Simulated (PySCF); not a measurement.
# Run report: C5H7F, NMR shielding calculation

The run: NMR shielding calculation of C5H7F, SMILES C#CC(C)(C)F. Method and program: GIAO wB97X-D/pcSseg-1 NMR shielding, non-relativistic, IEF-PCM chloroform (PySCF 2.14.0).

The geometry comes from this level: PBE0-D3(BJ)/def2-SVP. It belongs to a series of runs on one base structure; here: solvent chloroform. Figures and captions count atoms from 1; the log counts them from 0 in places.

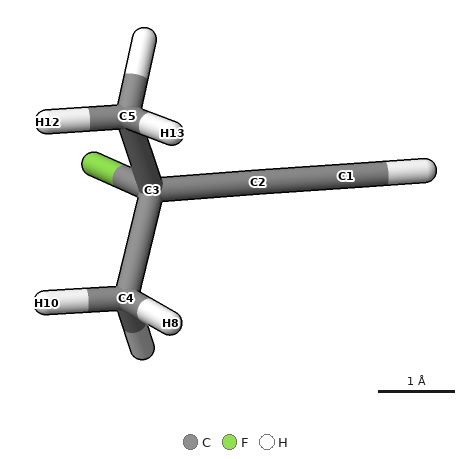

Figure 1. The structure as given in the input (stick view, seen at a tilt; atoms are numbered from 1 in the order of the input). Bond lengths as drawn: C–C 1.21 to 1.52 Å, C–F 1.39 Å and C–H 1.07 to 1.10 Å.

## Summary

| quantity | value |
| --- | --- |
| outcome | converged |
| total energy | −294.396275 hartree |
| HOMO | −10.01 eV |
| LUMO | 2.33 eV |
| dipole moment | 2.34 D |
| isotropic shielding, C | 96.1 to 153.4 ppm |
| isotropic shielding, F | 348.5 ppm |
| isotropic shielding, H | 28.5 to 30.0 ppm |
| hardware | 1 CPU thread, shared host |
| wall time | 41 s |
| peak memory | 0.79 GiB |

## Input file
```
{"job": {"kind": "nmr", "xc": "wB97X-D", "basis": "pcSseg-1", "solvent": "chloroform", "pop": false}, "charge": 0, "multiplicity": 1}
C      2.003014    -1.511282     0.525628
C      1.081847    -0.829569     0.137124
C     -0.047646     0.006837    -0.297638
C     -1.364019    -0.561292     0.211241
C      0.164831     1.454886     0.117586
F     -0.096599    -0.021775    -1.688188
H      2.822772    -2.118214     0.862727
H     -1.387181    -0.565111     1.309673
H     -1.491598    -1.590907    -0.149214
H     -2.194202     0.053846    -0.164877
H      1.102091     1.834219    -0.311287
H     -0.670537     2.065895    -0.253708
H      0.215483     1.540933     1.211764
```

The first line tells a small driver script what to run in PySCF; the rest is the geometry in Å.

Command:
```bash
OMP_NUM_THREADS=1 python <driver script> task.json out
```

## The program's output
```
coarse grid: 10856 points
cycle   1  E = -294.2806726861  dE =  7.268e-01  |g| = 5.915e-01  |ddm| = 3.127e+00
cycle   2  E = -294.2875196734  dE = -6.847e-03  |g| = 6.374e-01  |ddm| = 8.152e-01
cycle   3  E = -294.3481149392  dE = -6.060e-02  |g| = 6.548e-02  |ddm| = 3.813e-01
cycle   4  E = -294.3488431697  dE = -7.282e-04  |g| = 3.043e-02  |ddm| = 6.736e-02
cycle   5  E = -294.3490448730  dE = -2.017e-04  |g| = 1.032e-02  |ddm| = 3.002e-02
cycle   6  E = -294.3490678308  dE = -2.296e-05  |g| = 2.514e-03  |ddm| = 9.591e-03
cycle   7  E = -294.3490693540  dE = -1.523e-06  |g| = 4.386e-04  |ddm| = 2.688e-03
final grid: 105248 points
cycle   8  E = -294.3962673216  dE = -1.537e-04  |g| = 6.842e-03  |ddm| = 6.098e-02
cycle   9  E = -294.3962682333  dE = -9.117e-07  |g| = 7.177e-03  |ddm| = 1.044e-02
cycle  10  E = -294.3962753401  dE = -7.107e-06  |g| = 5.785e-04  |ddm| = 4.223e-03
cycle  11  E = -294.3962754031  dE = -6.308e-08  |g| = 3.262e-04  |ddm| = 9.890e-04
cycle  12  E = -294.3962754274  dE = -2.423e-08  |g| = 9.720e-05  |ddm| = 3.146e-04
cycle  13  E = -294.3962754295  dE = -2.155e-09  |g| = 3.048e-05  |ddm| = 9.891e-05
cycle  14  E = -294.3962754298  dE = -2.807e-10  |g| = 5.324e-06  |ddm| = 4.975e-05
```

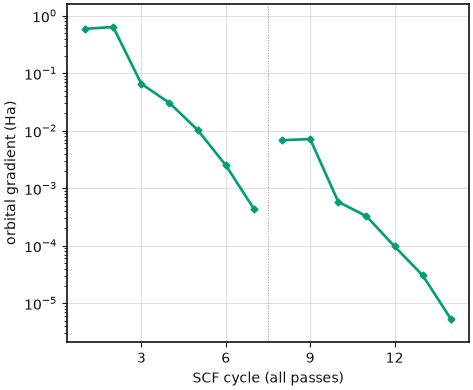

Figure 2. Convergence of the self-consistent field: orbital gradient against the SCF cycle. The dotted line marks the change from a coarse to the final integration grid. The first 7 cycles use a coarse grid, the final grid takes over at cycle 8, and the field converges after 14 cycles in all.

```
converged SCF energy = -294.3962754298

GIAO shielding tensors (ppm)
atom      isotropic    diamagn.    paramagn.     s11        s22        s33       span
  0 C      102.369     257.570    -155.201     34.890     41.716    230.501    195.611
  1 C       96.076     266.675    -170.600    -14.495     -2.238    304.960    319.456
  2 C       98.110     234.004    -135.893     62.592     82.388    149.351     86.759
  3 C      153.319     247.870     -94.552    134.242    142.594    183.121     48.880
  4 C      153.366     247.896     -94.530    134.299    142.664    183.134     48.835
  5 F      348.507     475.424    -126.917    315.592    353.319    376.609     61.017
  6 H       28.486      32.454      -3.968     23.801     23.933     37.725     13.924
  7 H       29.964      28.946       1.018     26.840     27.909     35.144      8.303
  8 H       29.475      28.660       0.815     25.968     27.765     34.692      8.724
  9 H       29.757      29.287       0.470     26.249     27.763     35.260      9.011
 10 H       29.475      28.688       0.787     25.969     27.756     34.699      8.730
 11 H       29.757      29.310       0.447     26.242     27.769     35.260      9.018
 12 H       29.966      28.971       0.995     26.841     27.913     35.145      8.304
```

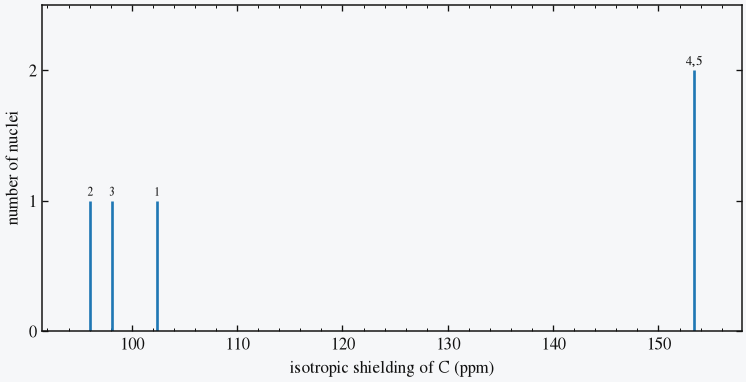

Figure 3. Isotropic shieldings of the carbon nuclei in this fixed geometry, labelled by atom number; shielding grows to the right, so chemical shift grows to the left. The least shielded is C2 (96.1 ppm), the most shielded C5 (153.4 ppm).
